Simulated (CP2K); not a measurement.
# PM6 run of Si2N2H8O (SMILES N[SiH2]O[SiH2]N)

Aim: the vertical ionisation energy of Si2N2H8O at PM6, from 2 runs. 

The calculation is run with CP2K 2026.2.

3 further runs of the same task are left out: 3 set aside as unsound or not needed.

### Step 1. The molecule

Si2N2H8O: 13 atoms, total charge 0, spin state singlet. SMILES: `N[SiH2]O[SiH2]N`. The shape comes from a force field and isn't a relaxed structure. This is one conformer, not always the lowest.

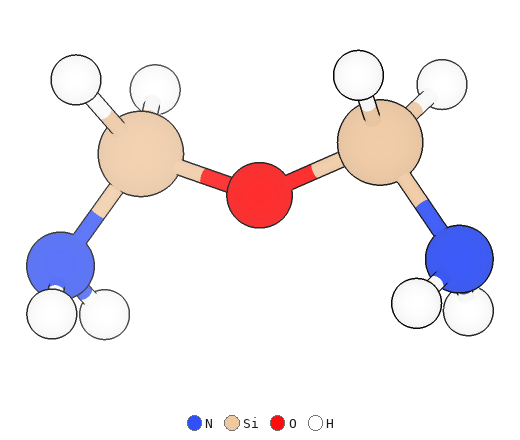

Viewed from a chosen angle; nitrogen blue, silicon light orange, oxygen red, hydrogen white.

### Step 2. The energy at PM6

The input, molecule.xyz:

```xyz
13

N      0.867800     1.910200    -1.553400
Si    -0.316100     0.700600    -1.461600
O     -0.042600    -0.006000    -0.018800
Si    -0.556800    -1.253900     0.857900
N      0.294100    -1.308500     2.259800
H      0.697700     2.577700    -0.760900
H      1.774300     1.555800    -1.465900
H     -0.023000    -0.223000    -2.572700
H     -1.658100     1.314500    -1.440400
H     -0.431400    -2.538700     0.171400
H     -2.044400    -1.002100     1.252300
H      0.238800    -0.385800     2.745000
H      1.220100    -1.375600     2.002200
```

The input, molecule.inp:

```
&GLOBAL
  PROJECT_NAME molecule
  RUN_TYPE ENERGY
  PRINT_LEVEL MEDIUM
&END

&FORCE_EVAL
  METHOD QUICKSTEP
  &DFT
    &QS
      METHOD PM6
      EPS_DEFAULT 1.0E-10
      &SE
        &COULOMB
          CUTOFF [angstrom] 50
          RC_RANGE [angstrom] 0
        &END
        &EXCHANGE
          CUTOFF [angstrom] 50
          RC_RANGE [angstrom] 0
        &END
      &END
    &END
    &POISSON
      PERIODIC NONE
      POISSON_SOLVER ANALYTIC
    &END
    &SCF
      SCF_GUESS ATOMIC
      EPS_SCF 1.0E-07
      MAX_SCF 100
      &DIAGONALIZATION
        ALGORITHM STANDARD
      &END
      &MIXING
        METHOD DIRECT_P_MIXING
        ALPHA 0.4
      &END
    &END
    &PRINT
      &MOMENTS
        PERIODIC F
        REFERENCE COM
        MAX_MOMENT 1
      &END
      &MO ON
        ENERGIES T
        OCCUPATION_NUMBERS T
        NDIGITS 6
        &EACH
          QS_SCF 0
        &END
        ADD_LAST NUMERIC
      &END
      &HIRSHFELD OFF
      &END
    &END
  &END
  &SUBSYS
    &CELL
      ABC 11.8 13.1 13.3
      PERIODIC NONE
    &END
    &TOPOLOGY
      COORD_FILE_NAME molecule.xyz
      COORD_FILE_FORMAT XYZ
      &CENTER_COORDINATES
      &END
    &END
  &END
&END
```

Command:

```console
$ OMP_NUM_THREADS=1 cp2k.psmp molecule.inp > molecule.out
```

The program printed:

```text
CP2K| version string:                                       CP2K version 2026.2
[...]
 GLOBAL| Method name                                                        CP2K
[...]
 GLOBAL| Run type                                                         ENERGY
[...]
                             - Atoms:                                         13
[...]
                             - Spherical basis functions:                     38
[...]
 Number of electrons:                                                         32
[...]
     1 P_Mix/Diag. 0.40E+00    0.0     0.82263338       -25.0583390309 -2.51E+01
[...]
    20 DIIS/Diag.  0.48E-07    0.0     0.00000005       -33.3756466802 -5.04E-13
  *** SCF run converged in    20 steps ***
  Core-core repulsion energy [eV]:                           2151.50817072885457
  Core Hamiltonian energy [eV]:                             -1479.22710217821782
  Two-electron integral energy [eV]:                        -3160.95720365501029
  Electronic energy [eV]:                                   -3059.70570400572342
  Total energy [eV]:                                         -908.19753327686874
  Atomic reference energy [eV]:                               903.72063607419204
  Heat of formation [kcal/mol]:                              -103.23971026048204
[...]
 SE_DIPOLE| Moment [Debye]         -2.05269152      -1.46167386      -1.15171401
 SE_DIPOLE| Derivative [a.u.]       0.00000000       0.00000000       0.00000000
 ENERGY| Total FORCE_EVAL ( QS ) energy [hartree]            -33.375646680242177
[...]
```

Run time: 0.28 s. Hardware: 1 thread of Arm Neoverse V1, shared host.

### Step 3. The doublet cation, same level

molecule.xyz is that of step 2.

The input, mol.inp:

```
&GLOBAL
 PROJECT mol
 RUN_TYPE ENERGY
 PRINT_LEVEL MEDIUM
&END GLOBAL

&FORCE_EVAL
 METHOD QS
 &DFT
  CHARGE 1
  MULTIPLICITY 2
  SPIN_POLARIZED T
  &QS
   METHOD PM6
   EPS_DEFAULT 1.0E-10
   &SE
    &COULOMB
     CUTOFF [angstrom] 50
     RC_RANGE [angstrom] 0
    &END COULOMB
    &EXCHANGE
     CUTOFF [angstrom] 50
     RC_RANGE [angstrom] 0
    &END EXCHANGE
   &END SE
  &END QS
  &POISSON
   PERIODIC NONE
   POISSON_SOLVER ANALYTIC
  &END POISSON
  &SCF
   SCF_GUESS ATOMIC
   EPS_SCF 1.0E-07
   MAX_SCF 80
   ADDED_MOS 2
   &DIAGONALIZATION
    ALGORITHM STANDARD
   &END DIAGONALIZATION
   &MIXING
    METHOD DIRECT_P_MIXING
    ALPHA 0.4
   &END MIXING
  &END SCF
  &PRINT
   &MOMENTS
    PERIODIC F
    REFERENCE COM
    MAX_MOMENT 1
   &END MOMENTS
   &MO ON
    ENERGIES T
    OCCUPATION_NUMBERS T
    NDIGITS 6
    &EACH
     QS_SCF 0
    &END EACH
    ADD_LAST NUMERIC
   &END MO
   &HIRSHFELD OFF
   &END HIRSHFELD
  &END PRINT
 &END DFT
 &SUBSYS
  &CELL
   ABC 11.8 13.1 13.3
   PERIODIC NONE
  &END CELL
  &TOPOLOGY
   COORD_FILE_NAME molecule.xyz
   COORD_FILE_FORMAT XYZ
   &CENTER_COORDINATES
   &END CENTER_COORDINATES
  &END TOPOLOGY
 &END SUBSYS
&END FORCE_EVAL
```

Command:

```console
$ OMP_NUM_THREADS=1 cp2k.psmp -i mol.inp > mol.out 2>&1
```

The program printed:

```text
CP2K| version string:                                       CP2K version 2026.2
[...]
 GLOBAL| Method name                                                        CP2K
[...]
 GLOBAL| Run type                                                         ENERGY
[...]
                             - Atoms:                                         13
[...]
                             - Spherical basis functions:                     38
[...]
 Number of electrons:                                                         16
[...]
     1 P_Mix/Diag. 0.40E+00    0.0     0.41165678       -24.7528312071 -2.48E+01
[...]
    36 DIIS/Diag.  0.32E-07    0.0     0.00000010       -33.0014402031 -6.39E-14
  *** SCF run converged in    36 steps ***
  Core-core repulsion energy [eV]:                           2151.50817072885457
  Core Hamiltonian energy [eV]:                             -1457.46778821433827
  Two-electron integral energy [eV]:                        -3184.11047939959144
  Electronic energy [eV]:                                   -3049.52302791413422
  Total energy [eV]:                                         -898.01485718527954
  Atomic reference energy [eV]:                               903.72063607419204
  Heat of formation [kcal/mol]:                               131.57839741093986
[...]
 SE_DIPOLE| Moment [Debye]          2.06423267       3.53521780      -5.25622905
 SE_DIPOLE| Derivative [a.u.]       0.00000000       0.00000000       0.00000000
 ENERGY| Total FORCE_EVAL ( QS ) energy [hartree]            -33.001440203082957
[...]
```

It took 0.36 s on 1 thread of Arm Neoverse V1, shared host.

### Step 4. What came out

Level: PM6.

| quantity | value |
| --- | --- |
| singlet Si2N2H8O: total energy | -33.37565 Eh |
| singlet Si2N2H8O: dipole moment | 2.77 D |
| singlet Si2N2H8O: HOMO energy | -10.49 eV |
| singlet Si2N2H8O: heat of formation | -103.2 kcal/mol |
| doublet cation: total energy | -33.00144 Eh |
| doublet cation: HOMO energy (highest over α and β) | -13.73 eV |
| doublet cation: LUMO energy (lowest over α and β) | -9.77 eV |
| doublet cation: heat of formation | 131.6 kcal/mol |
| vertical ionisation energy (to the doublet cation) | 10.183 eV |

What this shows: The vertical ionisation energy comes to 10.18 eV (235 kcal/mol).
